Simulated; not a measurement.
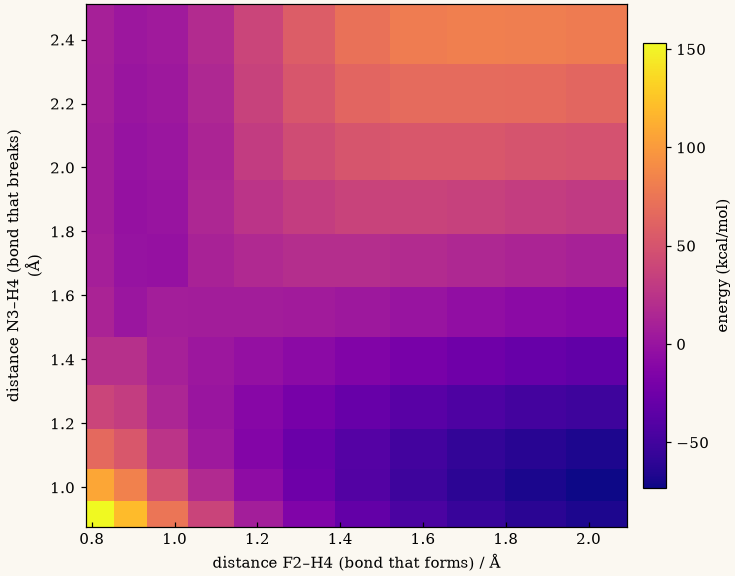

Energy landscape of the reacting system CH6FNSi (fragments CH₆FNSi where the first distance is long, CH₅NSi + FH where the second is long). The first coordinate is: distance F2–H4 (bond that forms); the second: distance N3–H4 (bond that breaks). Relaxed at each point: all other coordinates. The scan uses an 11 × 11 grid. Points are written as (first, second). Energies: kcal/mol, counted from a guessed transition structure relaxed with its forming and breaking bonds held. Energies and slopes of some neighbouring points disagree (a jump in structure or state, or too coarse a mesh). The reference is spin-restricted, so regions where a bond is pulled apart into radicals lie too high. Computed with RHF/def2-SVP.

The picture shows one coloured cell a grid point. 

What does the map say about the system?

The lowest grid point is at (2.019 Å, 1.002 Å), −73 kcal/mol from a guessed transition structure relaxed with its forming and breaking bonds held. It lies at the edge of the scanned range, so the true minimum may lie outside. Some other grid points that lie below all their computed neighbours, which need not make them true minima: (0.886 Å, 1.878 Å) (71 kcal/mol higher). The highest grid point, (0.819 Å, 0.918 Å), lies 226 kcal/mol above the lowest.

Each point was launched as `dft run input.yaml --threads 1 --pin off --max-ram 2560MiB --backend cpu --events-out ev --progress --plain --runs-dir out`. The whole map (121 points run) took 28 min on 1 thread of Intel(R) Xeon(R) Platinum 8488C (Sapphire Rapids) (shared host).
